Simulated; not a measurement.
C₄CoO₄ (charge −1)

Input file:

```
crystal:
  periodic: [false, false, false]
  atoms:
    - {symbol: Co, position_ang: [0.000932, -0.000936, -0.000504]}
    - {symbol: C, position_ang: [-0.000985, -0.010145, 1.758416]}
    - {symbol: O, position_ang: [-0.002991, -0.014722, 2.926323]}
    - {symbol: C, position_ang: [1.660000, -0.006923, -0.585265]}
    - {symbol: O, position_ang: [2.761612, -0.010561, -0.973168]}
    - {symbol: C, position_ang: [-0.820557, 1.443521, -0.577040]}
    - {symbol: O, position_ang: [-1.366964, 2.402623, -0.958605]}
    - {symbol: C, position_ang: [-0.836903, -1.428009, -0.596955]}
    - {symbol: O, position_ang: [-1.394143, -2.374849, -0.993201]}
basis:
  gaussian: {orbitals: def2-TZVPD, initial_orbitals: start.molden}
total_charge: -1
hamiltonian: {xc: pbe0, dispersion: d4}
scf: {omitted_lower_state_checks: [starts]}
output: {orbitals: {seedname: orbitals}}
```

Command:

```sh
dft run in.yaml --threads 4 --pin off --events-out ev --progress --plain --max-ram 4787MiB
```

Geometry: r2SCAN-D4/def2-SVPD.

These are results of RKS PBE0-D4/def2-TZVPD, not measurements.

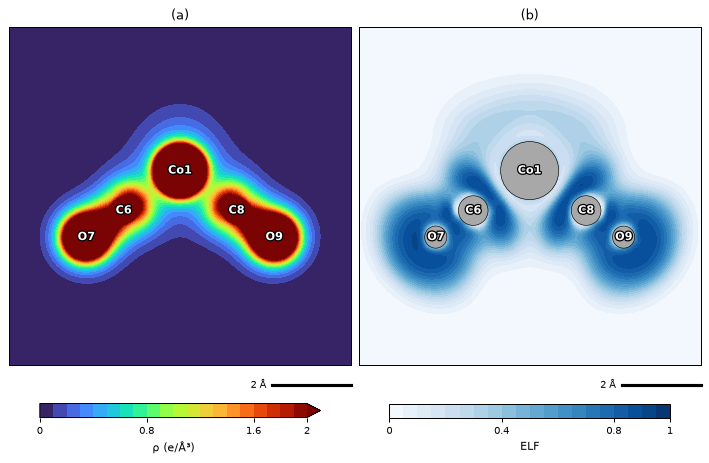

Figure 1. (a) electron density; (b) electron localisation function on the plane of atoms C6, Co1 and C8. Grey discs cover the atomic cores in the ELF map.

> Read the bonding off the picture.

Atoms in the plane: Co, C and O.
C–O (1.17 Å): the density is about 3.8 e/Å³ at the midpoint; the ELF peaks at about 0.85 between the atoms; a short, multiple covalent bond.
C–Co (1.76 Å): ρ at the midpoint is about 1.1 e/Å³; the ELF peaks at about 0.85 in the valence shell of C, 0.6 Å from its nucleus, and is about 0.25 at the midpoint.
The ELF also peaks beside O9 and O7, away from the bonds: lone-pair regions.

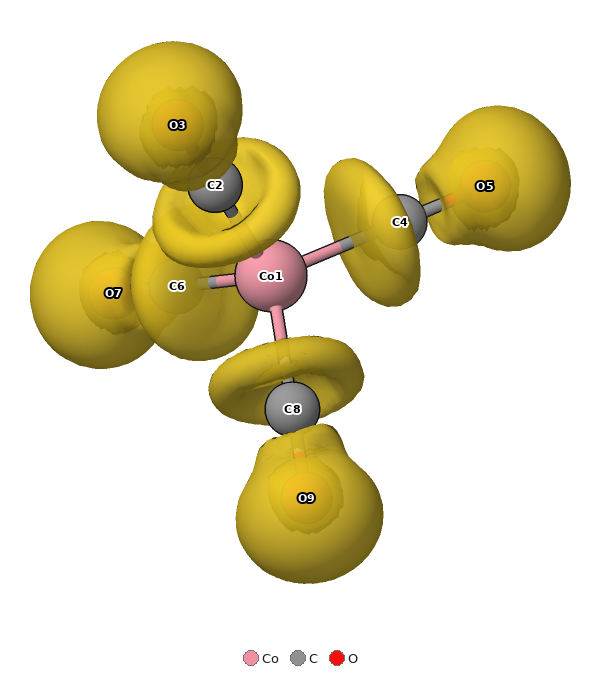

Figure 2. Isosurface of the ELF at 0.75 (yellow), seen across its widest extent. Only the valence region is drawn (cores and ρ < 0.01 e/Å³ removed).

> Identify the bonds, lone pairs and shells in this picture.

The surface consists of four lobes of the valence shell of C pointing towards Co (polar bonds) and four regions on O in which the atom's valence shell and bonds are merged.

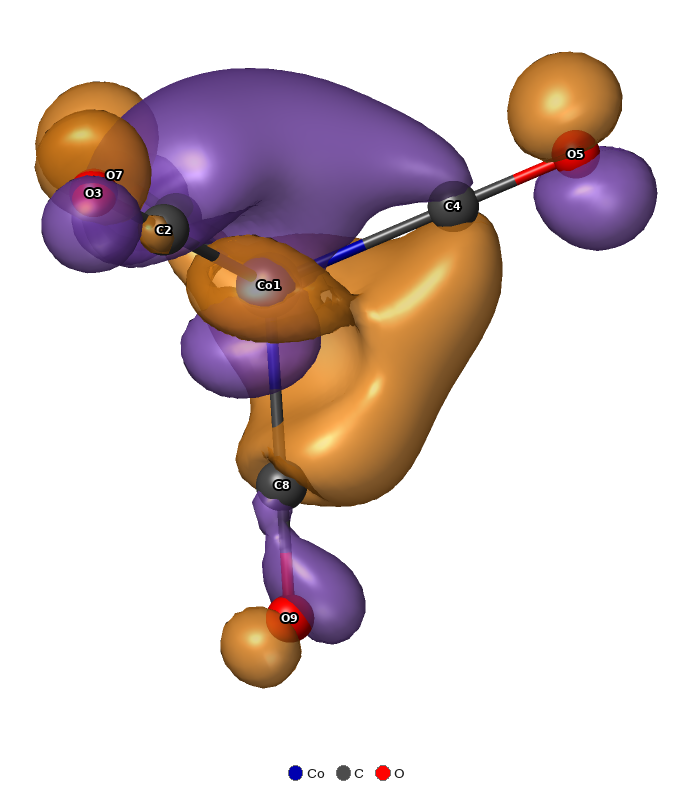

Figure 3. The HOMO at ±0.1 Å⁻³ᐟ² (orange and purple are the two phases), seen at a tilt.

> Describe this orbital and give its energy.

It lies mainly on Co1 (about 50 %), C2 (about 10 %), C4 (about 10 %), C6 (about 10 %) and C8 (about 10 %). It is one of a degenerate set, so its orientation is arbitrary. Its energy is −2.03 eV.

The PBE0-D4/def2-TZVPD single point behind this (9 atoms in its input) took 12 s of wall time on 4 threads of Arm Neoverse V1. The host was shared, so the time is rough. The program was a development build.
